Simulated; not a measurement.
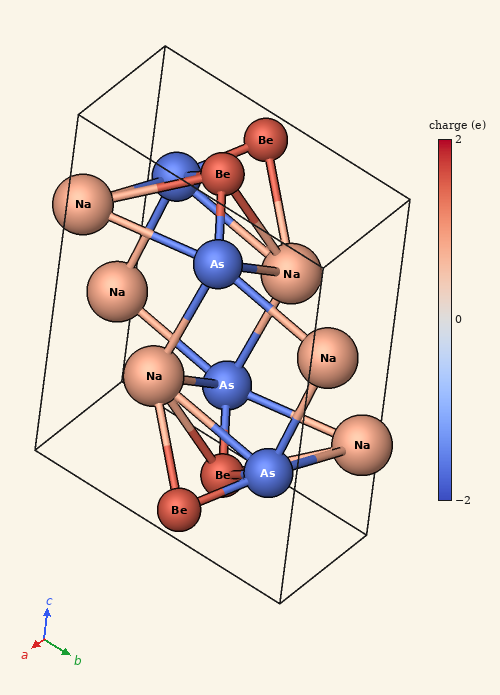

An orthographic ball-and-stick view of the structure, slightly off an axis. The outline marks the cell (the run's own, in a reduced setting). The atoms of this Na₂BeAs₂ cell are coloured by their Bader charge.

The calculation used an electronic-structure code, DFT, PAW plane waves, r2SCAN, with a 500 eV plane-wave basis, k-points about 0.25 Å⁻¹ apart, cold smearing of 0.018 eV, no spin polarisation.

> Describe the charge distribution among the elements.

Most positive: Be; most negative: As. Charges: about Na +0.8 e; Be +1.5 e; As -1.6 e.

The model is a generated cell, made by putting these elements into a known structure type (the compound may or may not exist in this form); its atoms and cell weren't optimised. It went into a calculation with the program.

At this level of theory the cell isn't at rest (compressed, at 4 GPa and force components up to 1.1 eV/Å), so its distances can differ from those at equilibrium, the more so the softer the solid.

The run behind this (10 atoms in its input) took 2.9 min on one thread (processor not recorded). The program was a development build.
